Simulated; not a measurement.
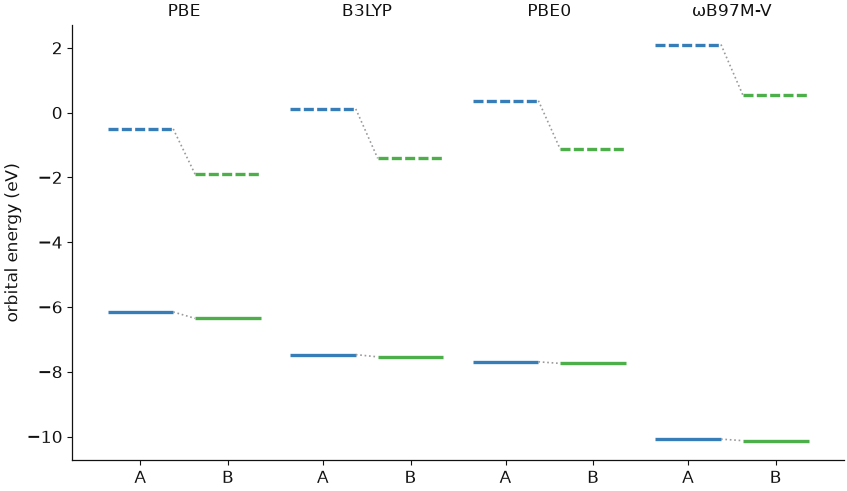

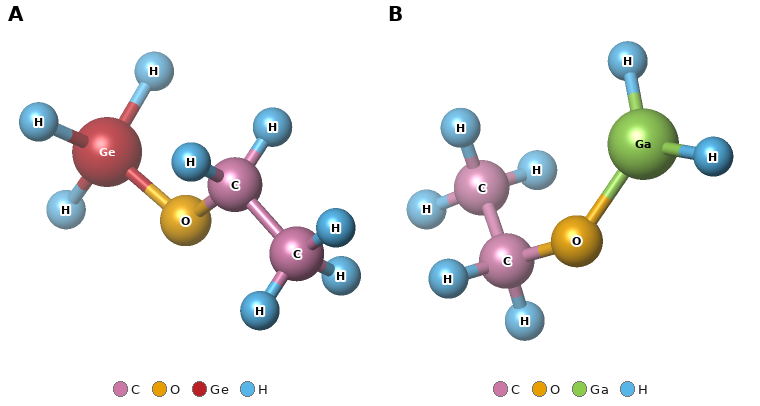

One change: A, C₂H₈GeO (SMILES CC[O][GeH3]), becomes B, C₂H₇GaO (SMILES CC[O][GaH2]). GeH₃ on O is replaced by GaH₂. HOMO (solid) and LUMO (dashed) computed in def2-TZVPP at PBE0-D4/def2-TZVP geometries, both minima by their frequencies, gas phase. Empty levels above zero depend strongly on the basis.

Q: What does the change do to HOMO and LUMO?

A: PBE: the HOMO falls by 0.20 eV, the LUMO falls by 1.40 eV, and the separation goes from 5.65 to 4.45 eV. B3LYP: the HOMO falls by 0.07 eV, the LUMO falls by 1.52 eV, and the separation goes from 7.58 to 6.13 eV. PBE0: the HOMO falls by 0.05 eV, the LUMO falls by 1.50 eV, and the separation goes from 8.06 to 6.61 eV. ωB97M-V: the HOMO falls by 0.05 eV, the LUMO falls by 1.56 eV, and the separation goes from 12.18 to 10.67 eV.

Q: Do the functionals agree on the effect?

A: They agree on the direction for both levels; the HOMO shift lies between −0.20 and −0.05 eV and the LUMO shift between −1.56 and −1.40 eV, while the separations themselves differ by up to 6.5 eV between functionals.

Note: one conformer of each flexible molecule.
